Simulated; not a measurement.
## CH5Si (charge +1): single-point calculation

- system: CH5Si, charge +1
- method: wB97M-V/def2-TZVPP, RKS

The geometry was optimised with wB97X-V/def2-SVP.

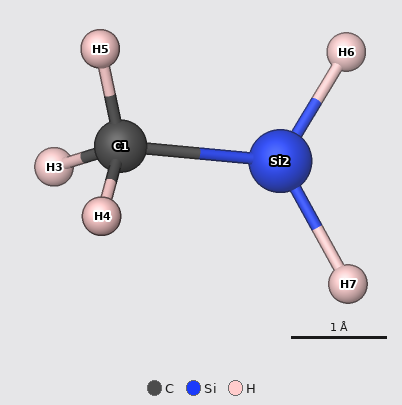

The structure as given in the input (ball-and-stick view, seen at a tilt; atoms are numbered from 1 in the order of the input). Bond lengths as drawn: C–H 1.10 to 1.11 Å, C–Si 1.82 Å and H–Si 1.48 Å.

Summary:

```tsv
quantity	value
outcome	converged
total energy	−330.251570 hartree
basis functions	143
SCF solution under orbital rotations	stable
hardware	1 thread of Intel Xeon (Granite Rapids), 32 GiB of memory available, shared host
wall time	3.6 s
peak memory	0.28 GiB
```

Input:
```yaml
crystal:
  periodic: [false, false, false]
  atoms:
    - {symbol: C, position_ang: [-0.126026, -0.821201, 0.082976]}
    - {symbol: Si, position_ang: [0.151273, 0.970876, -0.039131]}
    - {symbol: H, position_ang: [-0.227722, -1.201572, -0.956912]}
    - {symbol: H, position_ang: [0.731576, -1.344207, 0.537416]}
    - {symbol: H, position_ang: [-1.064152, -1.061574, 0.609883]}
    - {symbol: H, position_ang: [-0.975483, 1.924836, -0.065567]}
    - {symbol: H, position_ang: [1.510534, 1.532941, -0.168766]}
basis:
  gaussian: {orbitals: def2-TZVPP}
total_charge: 1
magnetization: {spin_polarized: false, initial_magnetization: 0}
hamiltonian: {xc: {name: wB97M-V}}
```

Command:
```bash
dft run run.yaml --threads 1 --pin off --max-ram 3480MiB --events-out events.jsonl --progress --plain --runs-dir runs
```

The program's output:
```
Functional definition: wB97M-V
  name "wB97M-V"
  parameter omega = 0.3/bohr
  parameter cx = 0.15
  parameter cx01 = 1.007
  parameter cx10 = 0.259
  parameter css00 = 0.443
  parameter css04 = -1.437
  parameter css10 = -4.535
  parameter css20 = -3.390
  parameter css43 = 4.278
  parameter cos00 = 1.000
  parameter cos10 = 1.358
  parameter cos20 = 2.924
  parameter cos21 = -8.812
  parameter cos60 = -1.390
  parameter cos61 = 9.142
  parameter b = 6.0
  parameter c = 0.01
  gx(w, u) = 1 - cx + cx01*u + cx10*w
  gss(w, u) = css00 + css04*u^4 + css10*w + css20*w^2 + css43*w^4*u^3
  gos(w, u) = cos00 + cos10*w + (cos20 + cos21*u)*w^2 + (cos60 + cos61*u)*w^6
  exchange = spin_sum(e_x_unif_sr(omega)*gx(b97_w, b97_u_x)) + cx*exact_x_sr(omega) + exact_x_lr(omega)
  correlation = spin_sum(e_c_pw_mod_same_spin*gss(b97_w, b97_u_same))
      + integral(e_c_pw_mod_opposite_spin*gos(b97_w_opposite, b97_u_opposite)) + vv10(b, c)
766 factors; their error is unknown
196 factors; integrals over basis functions are off by at most 1.3e-5 eV
mean field evaluation 1: about -8979.5401 eV, gradient 5.7e1 eV
mean field evaluation 2: about -8981.9942 eV, gradient 4.3e1 eV
mean field evaluation 4: about -8986.6004 eV, gradient 4.5e-1 eV
mean field evaluation 8: about -8986.6029 eV, gradient 3.0e-1 eV
mean field -8986.60299753 eV, -330.2515688211 hartree, gradient 4.6e-5 eV, S^2 0.000000; 0 other end points of the search recorded, 0 dependent functions left out
reference -8986.60304148 eV, -330.2515704360 hartree; 12, 12 occupied and 131, 131 virtual orbitals, 766 factors
Total energy: -8986.60304148 eV, -330.2515704360 hartree
```
